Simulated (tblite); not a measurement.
## Geometry relaxation of C2H8NSi

- system: C2H8NSi, multiplicity 2
- method: GFN2-xTB geometry optimisation, gas phase (tblite 0.8.0)

It belongs to a series of runs on one base structure; here: X = H replaced by NMe2.

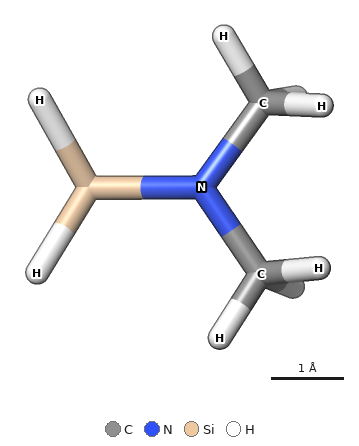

Fig. 1: The structure as given in the input (stick view, seen on its broad side). Bond lengths as drawn: C–H 1.09 to 1.11 Å, C–N 1.46 Å, H–Si 1.47 to 1.49 Å and N–Si 1.73 Å.

### Input file
```
{"job": {"kind": "relax", "xc": "GFN2-xTB", "basis": "xTB"}, "charge": 0, "multiplicity": 2}
C     -0.028700     1.356100     0.255800
N      0.164800    -0.048700    -0.098000
C     -1.126700    -0.678000    -0.340600
Si     1.454500    -0.950800     0.615600
H     -0.500800     1.465600     1.252500
H     -0.681000     1.858800    -0.483400
H      0.910500     1.915500     0.256700
H     -1.719500    -0.078700    -1.050500
H     -1.711300    -0.787500     0.581000
H     -1.028400    -1.668300    -0.792600
H      1.578200    -2.220800    -0.144900
H      2.689500    -0.163900     0.466500
```

The first line tells a small driver script what to run in tblite; the rest is the geometry in Å.

Machine: 1 CPU thread, shared host.

Run as:
```bash
OMP_NUM_THREADS=1 python <driver script> task.json out
```

### What the program printed
```
step      E/eV     max force
  0    -352.72720    1.128
  1    -352.75322    0.401
  2    -352.76552    0.399
  3    -352.77675    0.341
  4    -352.78541    0.255
  5    -352.79063    0.194
  6    -352.79377    0.219
  7    -352.79655    0.173
  8    -352.79857    0.138
  9    -352.80080    0.132
 10    -352.80348    0.178
 11    -352.80635    0.217
 12    -352.80864    0.158
 13    -352.81004    0.093
 14    -352.81101    0.093
 15    -352.81191    0.081
 16    -352.81256    0.071
 17    -352.81302    0.066
 18    -352.81350    0.064
 19    -352.81417    0.095
 20    -352.81503    0.103
 21    -352.81596    0.094
 22    -352.81688    0.094
 23    -352.81788    0.089
 24    -352.81894    0.092
 25    -352.81979    0.077
 26    -352.82035    0.062
 27    -352.82085    0.072
 28    -352.82157    0.087
 29    -352.82264    0.098
 30    -352.82384    0.110
 31    -352.82479    0.094
 32    -352.82540    0.073
 33    -352.82586    0.064
 34    -352.82628    0.063
 35    -352.82664    0.069
 36    -352.82695    0.068
 37    -352.82727    0.056
 38    -352.82756    0.046
 39    -352.82772    0.034
 40    -352.82778    0.017
 41    -352.82781    0.017
 42    -352.82785    0.020
 43    -352.82792    0.022
 44    -352.82798    0.021
 45    -352.82804    0.018
 46    -352.82809    0.019
 47    -352.82815    0.017
 48    -352.82818    0.009
```

### Trajectory as extended XYZ (Å, eV, eV/Å), 18 of the 49 frames kept, from step=0 to step=48
```
12
Properties=species:S:1:pos:R:3:forces:R:3 step=0 energy=-352.72720
C    -0.0287    1.3561    0.2558   -0.1000  -0.0710  -0.0690
N     0.1648   -0.0487   -0.0980   -0.9120   0.6580  -0.0820
C    -1.1267   -0.6780   -0.3406    0.1140   0.0310  -0.2060
Si    1.4545   -0.9508    0.6156    0.4820  -0.3820  -0.3190
H    -0.5008    1.4656    1.2525    0.1250  -0.0180  -0.3220
H    -0.6810    1.8588   -0.4834    0.1690  -0.3600   0.2310
H     0.9105    1.9155    0.2567    0.0160  -0.3630   0.0800
H    -1.7195   -0.0787   -1.0505    0.2320  -0.0070   0.2260
H    -1.7113   -0.7875    0.5810   -0.0040   0.0620  -0.0080
H    -1.0284   -1.6683   -0.7926    0.3090   0.1010   0.1750
H     1.5782   -2.2208   -0.1449   -0.1810   0.3320   0.2230
H     2.6895   -0.1639    0.4665   -0.2480   0.0170   0.0710
12
Properties=species:S:1:pos:R:3:forces:R:3 step=3 energy=-352.77675
C    -0.0323    1.3546    0.2551    0.0640  -0.0790   0.0200
N     0.1417   -0.0329   -0.0960    0.1810  -0.1880   0.0320
C    -1.1262   -0.6758   -0.3433    0.0200  -0.0040   0.0960
Si    1.4614   -0.9540    0.5873   -0.1980   0.2640  -0.0870
H    -0.4966    1.4671    1.2385   -0.0850   0.0620   0.1370
H    -0.6766    1.8409   -0.4755   -0.0990   0.0300  -0.1300
H     0.9145    1.8881    0.2619    0.1460  -0.1640   0.0280
H    -1.7097   -0.0753   -1.0417   -0.0350   0.0730  -0.0720
H    -1.7124   -0.7838    0.5780   -0.0670   0.0040   0.0160
H    -1.0028   -1.6639   -0.7816    0.2190   0.0000   0.0640
H     1.5648   -2.2067   -0.1355   -0.1210  -0.1390  -0.1090
H     2.6754   -0.1590    0.4709   -0.0260   0.1400   0.0040
12
Properties=species:S:1:pos:R:3:forces:R:3 step=6 energy=-352.79377
C    -0.0312    1.3491    0.2567   -0.0210   0.0510   0.0220
N     0.1367   -0.0340   -0.0938   -0.0440   0.0530  -0.0120
C    -1.1256   -0.6748   -0.3387   -0.0250  -0.0170  -0.0210
Si    1.4546   -0.9400    0.5650    0.1090  -0.1310   0.1380
H    -0.5012    1.4736    1.2410   -0.0130   0.0160   0.0260
H    -0.6793    1.8315   -0.4810    0.0760   0.0500  -0.0160
H     0.9311    1.8545    0.2680    0.0340  -0.0180   0.0030
H    -1.7051   -0.0692   -1.0421   -0.0010  -0.0800  -0.0410
H    -1.7198   -0.7813    0.5779   -0.0370  -0.0190   0.0100
H    -0.9658   -1.6610   -0.7678    0.0090  -0.0180   0.0180
H     1.5426   -2.2093   -0.1402   -0.0920  -0.0250  -0.0830
H     2.6641   -0.1397    0.4731    0.0060   0.1370  -0.0440
12
Properties=species:S:1:pos:R:3:forces:R:3 step=8 energy=-352.79857
C    -0.0314    1.3506    0.2591    0.0090   0.0180   0.0140
N     0.1357   -0.0337   -0.0931   -0.0040   0.0140   0.0990
C    -1.1270   -0.6760   -0.3377    0.0190  -0.0100  -0.0040
Si    1.4581   -0.9427    0.5693    0.0440  -0.0670  -0.0120
H    -0.5044    1.4773    1.2455    0.0370   0.0090  -0.0820
H    -0.6752    1.8342   -0.4852    0.1210   0.0320   0.0580
H     0.9394    1.8435    0.2701   -0.0530   0.0120   0.0210
H    -1.7047   -0.0734   -1.0466    0.0130  -0.1050  -0.0150
H    -1.7253   -0.7822    0.5786    0.0040  -0.0110  -0.0450
H    -0.9541   -1.6620   -0.7625   -0.0500  -0.0230   0.0150
H     1.5287   -2.2136   -0.1494   -0.0630   0.0930  -0.0100
H     2.6613   -0.1227    0.4701   -0.0770   0.0380  -0.0390
12
Properties=species:S:1:pos:R:3:forces:R:3 step=11 energy=-352.80635
C    -0.0274    1.3522    0.2649    0.0720  -0.0730  -0.0050
N     0.1345   -0.0352   -0.0750    0.0160  -0.0950   0.0630
C    -1.1242   -0.6808   -0.3352    0.0340  -0.0410   0.0320
Si    1.4666   -0.9509    0.5735   -0.1170   0.1610  -0.0870
H    -0.5056    1.4864    1.2432   -0.0110   0.0370   0.0190
H    -0.6503    1.8454   -0.4857    0.0190   0.0160  -0.0230
H     0.9478    1.8295    0.2784    0.0430   0.0790   0.0650
H    -1.7016   -0.0968   -1.0580    0.0470  -0.0160  -0.0190
H    -1.7345   -0.7856    0.5727    0.0000  -0.0040  -0.0210
H    -0.9424   -1.6684   -0.7506   -0.0330  -0.0560   0.0180
H     1.4952   -2.2075   -0.1683    0.0100   0.0540  -0.0120
H     2.6430   -0.0890    0.4582   -0.0810  -0.0630  -0.0300
12
Properties=species:S:1:pos:R:3:forces:R:3 step=14 energy=-352.81101
C    -0.0194    1.3493    0.2687   -0.0160   0.0530   0.0150
N     0.1303   -0.0402   -0.0596   -0.0470   0.0520  -0.0610
C    -1.1211   -0.6884   -0.3321   -0.0460  -0.0230  -0.0090
Si    1.4637   -0.9456    0.5685   -0.0090  -0.0310   0.0370
H    -0.5065    1.4957    1.2416   -0.0070   0.0200   0.0170
H    -0.6304    1.8516   -0.4871    0.0140  -0.0310  -0.0310
H     0.9569    1.8271    0.2914    0.0240   0.0000   0.0540
H    -1.6927   -0.1135   -1.0664    0.0440   0.0180  -0.0210
H    -1.7410   -0.7883    0.5676   -0.0360  -0.0090   0.0280
H    -0.9378   -1.6791   -0.7403    0.0010  -0.0470   0.0320
H     1.4752   -2.1958   -0.1809    0.0420   0.0110  -0.0240
H     2.6239   -0.0736    0.4468    0.0350  -0.0140  -0.0380
12
Properties=species:S:1:pos:R:3:forces:R:3 step=17 energy=-352.81302
C    -0.0174    1.3529    0.2718   -0.0260  -0.0060  -0.0020
N     0.1256   -0.0386   -0.0589    0.0180   0.0030   0.0250
C    -1.1243   -0.6938   -0.3310    0.0100   0.0350   0.0070
Si    1.4593   -0.9441    0.5699    0.0230  -0.0170  -0.0020
H    -0.5082    1.5025    1.2432   -0.0160   0.0080  -0.0220
H    -0.6209    1.8516   -0.4920    0.0120   0.0160  -0.0030
H     0.9626    1.8275    0.3040   -0.0400  -0.0480   0.0200
H    -1.6844   -0.1184   -1.0730   -0.0190  -0.0160  -0.0150
H    -1.7480   -0.7903    0.5680   -0.0190   0.0140  -0.0210
H    -0.9375   -1.6890   -0.7317    0.0010   0.0310   0.0450
H     1.4743   -2.1894   -0.1891    0.0390   0.0090  -0.0090
H     2.6201   -0.0716    0.4369    0.0170  -0.0280  -0.0220
12
Properties=species:S:1:pos:R:3:forces:R:3 step=20 energy=-352.81503
C    -0.0202    1.3553    0.2751    0.0280  -0.0600  -0.0040
N     0.1226   -0.0366   -0.0521   -0.0010  -0.0760   0.0690
C    -1.1261   -0.6933   -0.3282    0.0140  -0.0060   0.0160
Si    1.4597   -0.9459    0.5710   -0.0110   0.0670  -0.0440
H    -0.5154    1.5122    1.2411   -0.0830  -0.0060   0.0050
H    -0.6071    1.8554   -0.4988   -0.0130   0.0360  -0.0060
H     0.9628    1.8166    0.3227    0.0320   0.0240  -0.0080
H    -1.6787   -0.1280   -1.0840   -0.0150  -0.0170   0.0060
H    -1.7607   -0.7884    0.5640    0.0010   0.0720  -0.0200
H    -0.9349   -1.6939   -0.7117    0.0100   0.0200   0.0000
H     1.4798   -2.1810   -0.2017    0.0260  -0.0270  -0.0130
H     2.6194   -0.0731    0.4205    0.0120  -0.0270  -0.0010
12
Properties=species:S:1:pos:R:3:forces:R:3 step=23 energy=-352.81788
C    -0.0225    1.3535    0.2802    0.0030   0.0510   0.0320
N     0.1154   -0.0400   -0.0333   -0.0340   0.0390  -0.0060
C    -1.1286   -0.6929   -0.3228   -0.0390  -0.0390  -0.0040
Si    1.4618   -0.9437    0.5655    0.0390  -0.0490  -0.0230
H    -0.5389    1.5242    1.2351   -0.0570  -0.0340  -0.0360
H    -0.5876    1.8634   -0.5077    0.0320  -0.0410   0.0300
H     0.9648    1.8035    0.3497    0.0160   0.0380  -0.0120
H    -1.6715   -0.1437   -1.0982    0.0280   0.0040   0.0080
H    -1.7802   -0.7726    0.5562   -0.0260   0.0740   0.0430
H    -0.9306   -1.6989   -0.6820    0.0000  -0.0540  -0.0410
H     1.4959   -2.1714   -0.2204   -0.0070  -0.0280  -0.0010
H     2.6234   -0.0819    0.3960    0.0470   0.0390   0.0090
12
Properties=species:S:1:pos:R:3:forces:R:3 step=25 energy=-352.81979
C    -0.0230    1.3543    0.2855   -0.0230   0.0360   0.0170
N     0.1097   -0.0420   -0.0204    0.0200   0.0490  -0.0460
C    -1.1324   -0.6954   -0.3192   -0.0070   0.0040   0.0080
Si    1.4657   -0.9439    0.5590    0.0490  -0.0540  -0.0260
H    -0.5602    1.5281    1.2287    0.0030  -0.0200  -0.0270
H    -0.5744    1.8664   -0.5109    0.0330  -0.0530   0.0070
H     0.9671    1.8002    0.3644   -0.0460   0.0080   0.0230
H    -1.6660   -0.1532   -1.1060    0.0380   0.0100  -0.0060
H    -1.7937   -0.7548    0.5544   -0.0220   0.0160   0.0290
H    -0.9291   -1.7050   -0.6677   -0.0370  -0.0240   0.0040
H     1.5070   -2.1693   -0.2318   -0.0260  -0.0160   0.0050
H     2.6306   -0.0862    0.3823    0.0200   0.0430   0.0130
12
Properties=species:S:1:pos:R:3:forces:R:3 step=28 energy=-352.82157
C    -0.0245    1.3560    0.2913    0.0090  -0.0730  -0.0310
N     0.1091   -0.0414   -0.0144    0.0390  -0.0670  -0.0030
C    -1.1346   -0.6969   -0.3143    0.0370   0.0290   0.0100
Si    1.4738   -0.9471    0.5497   -0.0090   0.0610  -0.0320
H    -0.5780    1.5300    1.2225   -0.0050  -0.0090   0.0260
H    -0.5591    1.8641   -0.5152   -0.0280   0.0090  -0.0500
H     0.9647    1.7990    0.3815   -0.0180   0.0170   0.0500
H    -1.6557   -0.1612   -1.1141    0.0190   0.0090   0.0030
H    -1.8069   -0.7390    0.5550    0.0440   0.0000  -0.0330
H    -0.9330   -1.7124   -0.6533   -0.0460   0.0440   0.0590
H     1.5091   -2.1702   -0.2428   -0.0210  -0.0230  -0.0110
H     2.6362   -0.0815    0.3722   -0.0210   0.0050   0.0120
12
Properties=species:S:1:pos:R:3:forces:R:3 step=31 energy=-352.82479
C    -0.0288    1.3504    0.2996    0.0170  -0.0090  -0.0250
N     0.1108   -0.0470    0.0003   -0.0180  -0.0290   0.0390
C    -1.1348   -0.6948   -0.3024    0.0010  -0.0040  -0.0330
Si    1.4926   -0.9482    0.5227   -0.0350   0.0210   0.0340
H    -0.6191    1.5332    1.2082   -0.0060  -0.0580  -0.0270
H    -0.5249    1.8585   -0.5329   -0.0320   0.0110  -0.0090
H     0.9541    1.7945    0.4343    0.0200   0.0030   0.0270
H    -1.6270   -0.1792   -1.1333   -0.0170   0.0260   0.0060
H    -1.8307   -0.7020    0.5496    0.0840   0.0370  -0.0210
H    -0.9487   -1.7232   -0.6042    0.0030  -0.0060   0.0400
H     1.5124   -2.1715   -0.2709   -0.0070   0.0070  -0.0170
H     2.6452   -0.0713    0.3471   -0.0100   0.0030  -0.0140
12
Properties=species:S:1:pos:R:3:forces:R:3 step=34 energy=-352.82628
C    -0.0297    1.3472    0.3015   -0.0090   0.0240   0.0100
N     0.1096   -0.0516    0.0127    0.0180   0.0400  -0.0450
C    -1.1345   -0.6938   -0.3001    0.0020   0.0000  -0.0020
Si    1.4988   -0.9479    0.5133    0.0090  -0.0400   0.0380
H    -0.6413    1.5280    1.1964   -0.0090  -0.0320  -0.0210
H    -0.5102    1.8571   -0.5415    0.0150  -0.0170   0.0220
H     0.9502    1.7913    0.4636   -0.0110  -0.0180  -0.0080
H    -1.6150   -0.1861   -1.1428   -0.0010   0.0040  -0.0080
H    -1.8343   -0.6778    0.5449   -0.0040   0.0300   0.0350
H    -0.9556   -1.7298   -0.5748    0.0130  -0.0240  -0.0070
H     1.5149   -2.1694   -0.2868   -0.0070   0.0350   0.0010
H     2.6484   -0.0678    0.3317   -0.0170   0.0000  -0.0150
12
Properties=species:S:1:pos:R:3:forces:R:3 step=37 energy=-352.82727
C    -0.0304    1.3462    0.3019    0.0060  -0.0450  -0.0010
N     0.1142   -0.0516    0.0099    0.0200  -0.0290  -0.0440
C    -1.1327   -0.6925   -0.2998    0.0140   0.0070   0.0250
Si    1.5017   -0.9512    0.5154   -0.0160   0.0330  -0.0020
H    -0.6530    1.5169    1.1889   -0.0260   0.0030   0.0280
H    -0.5048    1.8540   -0.5438    0.0070   0.0210  -0.0080
H     0.9462    1.7904    0.4759    0.0070   0.0030  -0.0050
H    -1.6099   -0.1865   -1.1467    0.0110  -0.0340   0.0110
H    -1.8309   -0.6609    0.5475   -0.0010   0.0120   0.0010
H    -0.9600   -1.7342   -0.5624    0.0040   0.0380  -0.0070
H     1.5135   -2.1659   -0.2934   -0.0010   0.0120   0.0020
H     2.6472   -0.0653    0.3247   -0.0240  -0.0200   0.0000
12
Properties=species:S:1:pos:R:3:forces:R:3 step=40 energy=-352.82778
C    -0.0304    1.3432    0.3009   -0.0010   0.0040  -0.0030
N     0.1184   -0.0519    0.0011   -0.0110   0.0070  -0.0030
C    -1.1305   -0.6911   -0.2991   -0.0030   0.0000  -0.0010
Si    1.5002   -0.9511    0.5194   -0.0090   0.0050  -0.0080
H    -0.6557    1.5095    1.1885    0.0050  -0.0090   0.0020
H    -0.5056    1.8540   -0.5431    0.0040   0.0150  -0.0030
H     0.9447    1.7907    0.4752    0.0040   0.0000   0.0080
H    -1.6096   -0.1870   -1.1450   -0.0080  -0.0130  -0.0070
H    -1.8258   -0.6551    0.5504    0.0050   0.0010   0.0050
H    -0.9606   -1.7318   -0.5629    0.0030  -0.0040   0.0020
H     1.5121   -2.1632   -0.2924    0.0010  -0.0100   0.0020
H     2.6440   -0.0668    0.3250    0.0090   0.0020   0.0060
12
Properties=species:S:1:pos:R:3:forces:R:3 step=42 energy=-352.82785
C    -0.0306    1.3432    0.3017   -0.0030   0.0180   0.0000
N     0.1170   -0.0521    0.0032   -0.0010   0.0170  -0.0100
C    -1.1311   -0.6914   -0.2981   -0.0060  -0.0020  -0.0060
Si    1.5004   -0.9505    0.5172    0.0040  -0.0080  -0.0060
H    -0.6591    1.5102    1.1874    0.0100  -0.0070  -0.0080
H    -0.5015    1.8556   -0.5444    0.0080   0.0050   0.0100
H     0.9449    1.7892    0.4803   -0.0080  -0.0050   0.0050
H    -1.6080   -0.1908   -1.1474   -0.0090  -0.0090  -0.0050
H    -1.8281   -0.6521    0.5497    0.0010  -0.0010   0.0050
H    -0.9604   -1.7329   -0.5581    0.0000  -0.0080   0.0040
H     1.5130   -2.1626   -0.2953   -0.0010  -0.0020   0.0060
H     2.6446   -0.0665    0.3219    0.0040   0.0020   0.0050
12
Properties=species:S:1:pos:R:3:forces:R:3 step=45 energy=-352.82804
C    -0.0310    1.3443    0.3022    0.0060  -0.0080   0.0000
N     0.1165   -0.0503    0.0004    0.0100  -0.0060  -0.0140
C    -1.1318   -0.6916   -0.2972    0.0060  -0.0010  -0.0070
Si    1.5001   -0.9495    0.5132    0.0090   0.0000  -0.0050
H    -0.6640    1.5061    1.1846   -0.0110   0.0110   0.0030
H    -0.4938    1.8610   -0.5451   -0.0080   0.0100   0.0040
H     0.9436    1.7870    0.4901    0.0100   0.0060   0.0040
H    -1.6076   -0.1999   -1.1519   -0.0160   0.0090  -0.0020
H    -1.8284   -0.6449    0.5506   -0.0020  -0.0030  -0.0040
H    -0.9608   -1.7349   -0.5493    0.0000  -0.0130   0.0110
H     1.5131   -2.1622   -0.2984   -0.0020   0.0000   0.0040
H     2.6453   -0.0658    0.3190   -0.0030  -0.0030   0.0050
12
Properties=species:S:1:pos:R:3:forces:R:3 step=48 energy=-352.82818
C    -0.0305    1.3448    0.3006    0.0030  -0.0080   0.0000
N     0.1185   -0.0486   -0.0088   -0.0030  -0.0060   0.0010
C    -1.1313   -0.6914   -0.2994    0.0030  -0.0010   0.0000
Si    1.4990   -0.9489    0.5130   -0.0070   0.0060   0.0010
H    -0.6614    1.5021    1.1855   -0.0050   0.0040   0.0010
H    -0.4968    1.8656   -0.5422   -0.0050   0.0040  -0.0010
H     0.9440    1.7882    0.4880    0.0070   0.0030   0.0010
H    -1.6140   -0.2004   -1.1511   -0.0010   0.0020   0.0030
H    -1.8233   -0.6459    0.5525    0.0040   0.0000  -0.0060
H    -0.9603   -1.7352   -0.5507   -0.0010  -0.0010   0.0020
H     1.5119   -2.1642   -0.2937    0.0010  -0.0050  -0.0030
H     2.6454   -0.0667    0.3245    0.0040   0.0010   0.0000
```

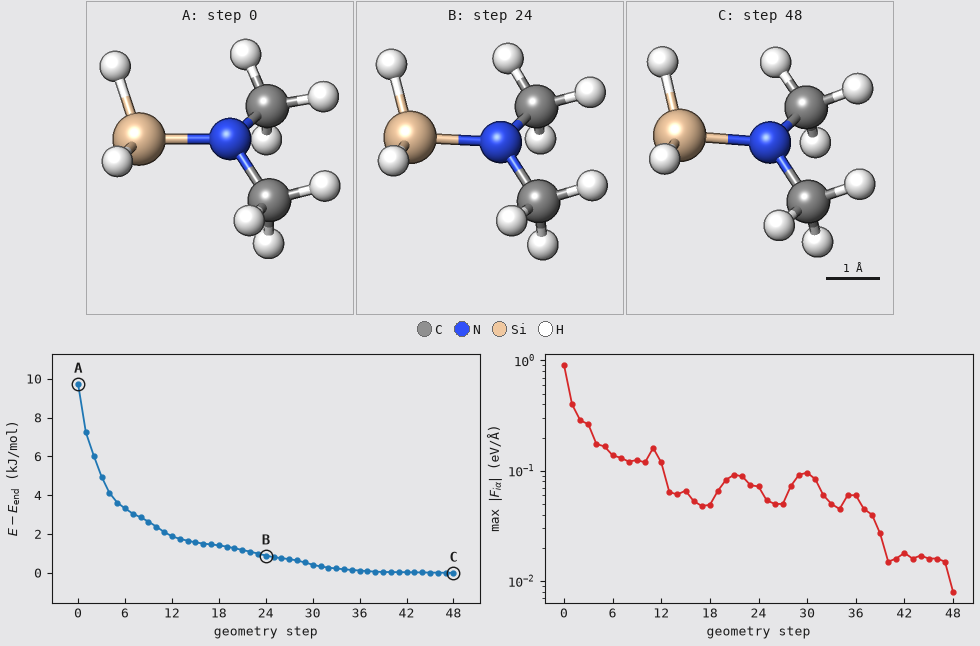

Fig. 2: Frames of the relaxation (ball-and-stick view, seen at a tilt) above the curves, on which the letters mark them (steps are counted from 0).

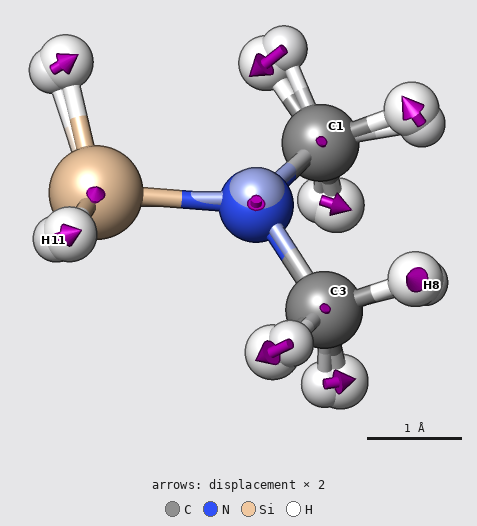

Fig. 3: Start (faint) and end (solid) with the displacements as pink arrows, magnified 2 times (ball-and-stick view, seen at a tilt). The two geometries are laid on each other by the best rigid fit. H7 moves most after the best rigid fit: 0.27 Å. By element the largest moves are H 0.27 Å, Si 0.11 Å, N 0.10 Å, C 0.04 Å. Among the contacts that change: Si4–H11 1.485 → 1.459 Å, C1–N2 1.462 → 1.435 Å, Si4–H12 1.472 → 1.459 Å, C1–H6 1.107 → 1.095 Å. Among the angles that change: H11–Si4–H12 109.6° → 115.2°, C1–N2–C3 109.8° → 112.8°, H6–C1–H7 105.9° → 108.7°. The energy falls by 9.74 kJ/mol in 48 geometry steps. The largest force component goes from 0.91 to 0.008 eV/Å. (Atoms are counted from 1 in the order of the input.)

### Key numbers

- outcome: converged
- total energy: −352.8282 eV
- peak memory: 0.18 GiB

Timing: the GFN2-xTB geometry optimisation behind this (12 atoms in its input) took 0.19 s of wall time on one thread of Intel Xeon at 2.7 GHz. The machine was shared with other jobs.
